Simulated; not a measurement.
MoHCl₃F₄: several calculations on one system

## 1. Relaxation

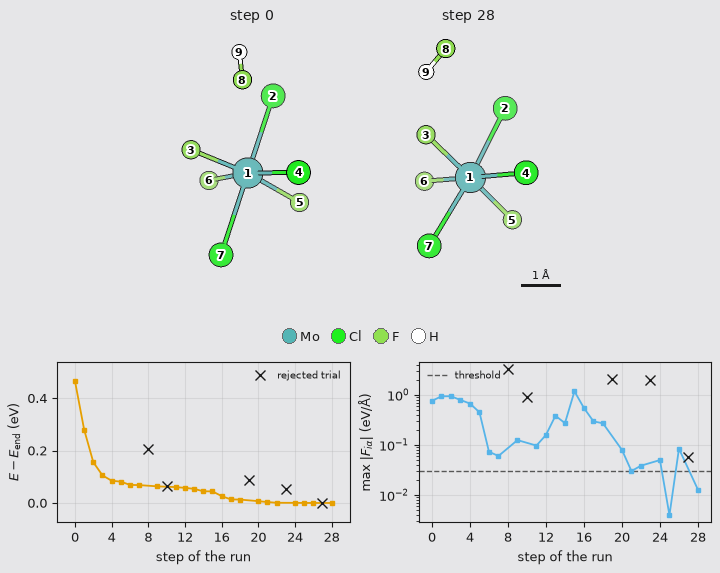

First and last geometry of a relaxation of MoHCl3F4, with the history of the run. A ball-and-stick model, seen from a free direction.

The run was meant to prepare an end point of a later path (reaction) calculation, from a guessed geometry; whether the relaxed structure still is that end point isn't judged here.

These are results of RHF/def2-SVP, not measurements.

Input
```yaml
crystal:
  periodic: [false, false, false]
  atoms:
    - { symbol: Mo, position_ang: [-0.124993, 0.005132, -0.078907] }
    - { symbol: Cl, position_ang: [-0.202526, -0.067694, 2.226167] }
    - { symbol: F, position_ang: [1.654429, -0.025546, -0.234919] }
    - { symbol: Cl, position_ang: [-0.396098, 2.207489, -0.354967] }
    - { symbol: F, position_ang: [-1.923831, -0.176539, -0.054256] }
    - { symbol: F, position_ang: [-0.047619, -1.817985, 0.013132] }
    - { symbol: Cl, position_ang: [-0.255564, -0.326985, -2.349513] }
    - { symbol: F, position_ang: [1.76705, 1.792426, 1.414206] }
    - { symbol: H, position_ang: [1.89885, 1.418202, 2.231357] }
basis:
  gaussian: { orbitals: def2-SVP }
hamiltonian:
  xc: hf
relax:
  f_tol: 0.03
  max_steps: 50
output:
  orbitals: {}
```

Command:
```bash
dft run input.yaml --threads 4 --pin off --max-ram 5120MiB --backend cpu --events-out ev --progress --plain --runs-dir out
```

Question: Did the run converge, and what did it change?

Answer: It converged. Over 23 accepted moves (28 points after the start) the energy falls by 0.465 eV. The largest force component goes from 0.76 to 0.013 eV/Å. The line search rejected the trial steps at points 8, 10, 19, 23, 27 of the run, counted from 0. The forces were under the threshold at step 25 (counted from 0), but the run went on from there. The largest move after the best rigid fit is that of H9, 1.09 Å. Largest moves by element: H 1.09 Å, F 1.00 Å, Cl 0.63 Å, Mo 0.30 Å. Near-neighbour distances that change, for instance: Mo1–F8 3.001 → 4.212 Å, Mo1–F3 1.787 → 1.827 Å, Mo1–Cl2 2.308 → 2.269 Å, Mo1–Cl7 2.298 → 2.276 Å. Bond angles that change, for instance: Cl2–Mo1–F3 96.9° → 89.3°, F3–Mo1–Cl4 97.3° → 90.7°, Cl2–Mo1–Cl7 168.6° → 174.8°.

```tsv
step	E − E(0), eV	largest force component, eV/Å	note
0	0.0000	0.7601	
1	-0.1851	0.9361	
2	-0.3094	0.9388	
3	-0.3596	0.7909	
4	-0.3799	0.6715	
5	-0.3834	0.4497	
6	-0.3958	0.0735	
7	-0.3966	0.0603	
8	-0.2589	3.2744	rejected
9	-0.4014	0.1252	
10	-0.3988	0.9142	rejected
11	-0.4042	0.0974	
12	-0.4072	0.1586	
13	-0.4109	0.3834	
14	-0.4202	0.2726	
15	-0.4206	1.1755	
16	-0.4386	0.5468	
17	-0.4512	0.2961	
18	-0.4518	0.2708	
19	-0.3785	2.0829	rejected
20	-0.4579	0.0798	
21	-0.4613	0.0302	
22	-0.4641	0.0386	
23	-0.4111	1.9895	rejected
24	-0.4643	0.0500	
25	-0.4647	0.0040	
26	-0.4647	0.0842	
27	-0.4646	0.0589	rejected
28	-0.4649	0.0128
```

Limits of the set-up: the start holds two separate molecules, 2.5 Å apart at their closest, whose relative position is a soft coordinate and is computed without a dispersion correction; Hartree-Fock leaves out electron correlation.

## 2. Relaxation

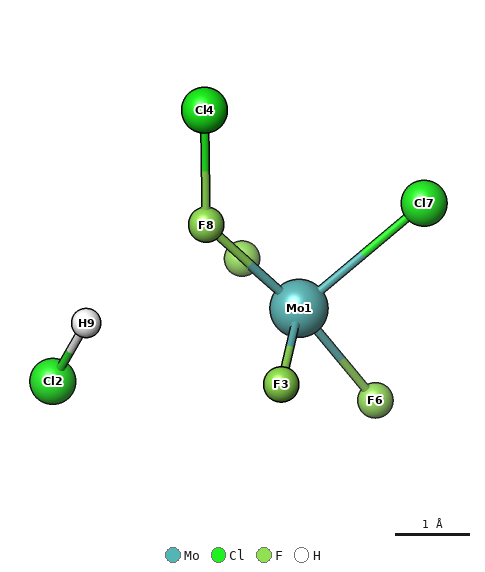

This is the input geometry for a relaxation of MoHCl3F4. Style: ball-and-stick. Shown at a tilt.

The run was meant to prepare an end point of a later path (reaction) calculation, from a guessed geometry; whether the relaxed structure still is that end point isn't judged here.

Method: RHF/def2-SVP.

Input
```yaml
crystal:
  periodic: [false, false, false]
  atoms:
    - { symbol: Mo, position_ang: [0.108062, -0.372738, -0.256077] }
    - { symbol: Cl, position_ang: [0.386353, 0.281272, 3.180814] }
    - { symbol: F, position_ang: [1.844483, -0.490568, 0.262138] }
    - { symbol: Cl, position_ang: [0.23037, 2.993302, -0.32691] }
    - { symbol: F, position_ang: [-1.603874, -0.14232, 0.299058] }
    - { symbol: F, position_ang: [-0.101363, -2.209307, -0.607562] }
    - { symbol: Cl, position_ang: [0.233339, 0.354195, -2.445648] }
    - { symbol: F, position_ang: [0.314526, 1.449873, 0.346663] }
    - { symbol: H, position_ang: [0.957803, 1.144792, 2.359824] }
basis:
  gaussian: { orbitals: def2-SVP }
hamiltonian:
  xc: hf
relax:
  f_tol: 0.03
  max_steps: 50
```

Launched with:
```bash
dft run input.yaml --threads 4 --pin off --max-ram 5120MiB --backend cpu --events-out ev --progress --plain --runs-dir out
```

Question: Where does the relaxation end?

Answer: The energy falls by 107.2 kJ/mol in 17 accepted moves (21 points after the start). The largest force component goes from 4.6 to 0.015 eV/Å. The line search rejected the trial steps at points 10, 13, 17, 19 of the run, counted from 0. The forces were under the threshold at step 16 (counted from 0), but the run went on from there. The largest move after the best rigid fit is that of H9, 1.82 Å. By element the largest moves are H 1.82 Å, Cl 1.00 Å, F 0.91 Å, Mo 0.28 Å. Some distances before and after: Mo1–Cl2 3.510 → 2.976 Å, Mo1–F8 1.931 → 2.409 Å, Cl4–F8 1.686 → 1.636 Å, Cl2–H9 1.321 → 1.277 Å. Among the angles between lasting bonds that change: F5–Mo1–F6 94.4° → 101.4°, F5–Mo1–Cl7 107.5° → 101.5°, F3–Mo1–F8 82.5° → 79.7°. Cost: 88 s on 4 threads of Intel(R) Xeon(R) Platinum 8259CL CPU @ 2.50GHz (Skylake/Cascade Lake), on a shared host, peak memory 0.54 GiB.

Final geometry:

```xyz
9

Mo    0.1161   -0.1617   -0.0775
Cl    0.1385   -0.2136    2.8976
F     1.8646    0.1239    0.3356
Cl    0.0412    3.4109   -1.2179
F    -1.6201    0.2031    0.2786
F     0.1419   -2.0236    0.0776
Cl    0.1423   -0.0618   -2.3918
F     0.1694    2.2465   -0.0756
H     1.3758   -0.5152    2.9857
```

The end point in the same view:

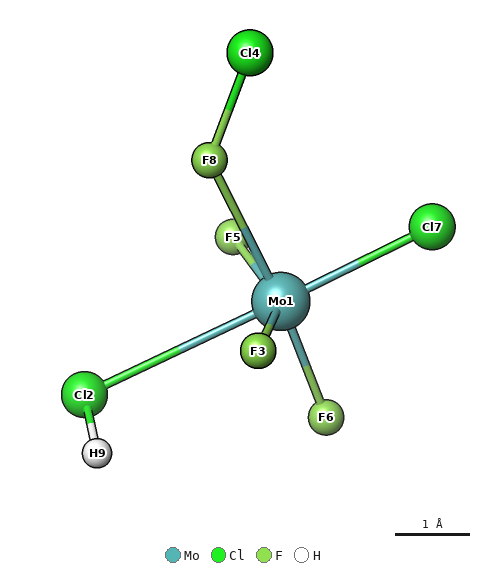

Limits of the set-up: Hartree-Fock leaves out electron correlation.

## 3. Path

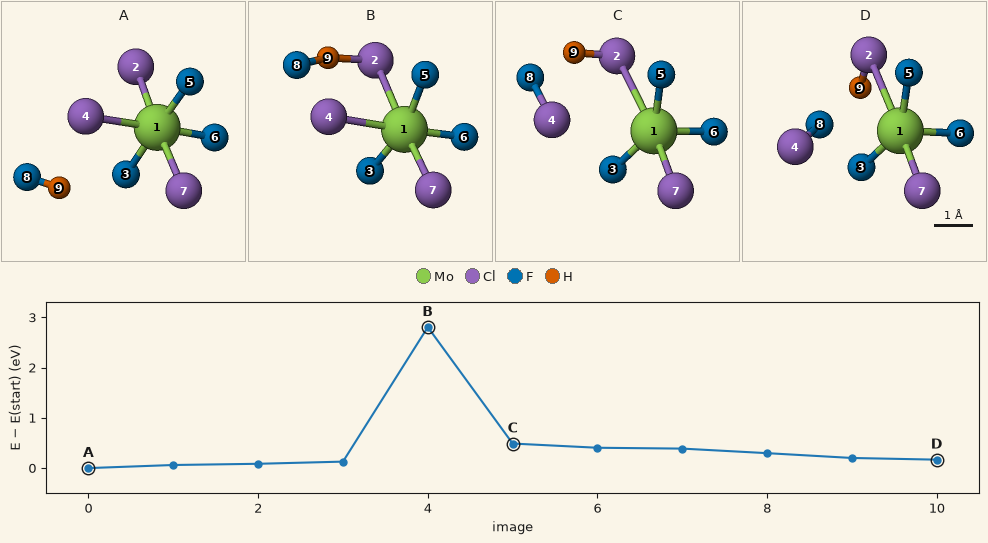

A search for the minimum-energy path of MoHCl3F4 by the nudged elastic band. Images are numbered from 0 (start) to 10 (end). Frames A to D are images 0, 4, 5, 10. The picture is a ball-and-stick view, seen from a free direction.

Level of theory: RHF/def2-SVP. Settings: 9 movable images; climbing image; force threshold 0.03 eV/Å; iteration limit 39; starting path through a guess of the saddle point.

### What happens along the path, and what is the barrier?

Breaking: F8–H9 (0.90 → 1.20 at the top → 4.30 Å), Mo1–Cl4 (2.25 → 2.27 at the top → 3.75 Å). Forming: Cl2–H9 (3.81 → 1.50 at the top → 1.28 Å), Cl4–F8 (3.92 → 1.95 at the top → 1.64 Å). The energy climbs by 2.81 eV to image 4 and then falls by 2.64 eV, so the end point sits at +0.17 eV. The band converged in 30 iterations. The largest component of the band force went from 58 to 0.028 eV/Å. The climbing image converged on the top of the path. Its vibrational analysis gives one imaginary mode (1900i cm⁻¹), as a transition state must have.

Limits of the set-up: Hartree-Fock leaves out electron correlation.

The run took 16 min on 4 threads of Intel(R) Xeon(R) Platinum 8259CL CPU @ 2.50GHz (Skylake/Cascade Lake), with other jobs on the host, peak memory 0.6 GiB.
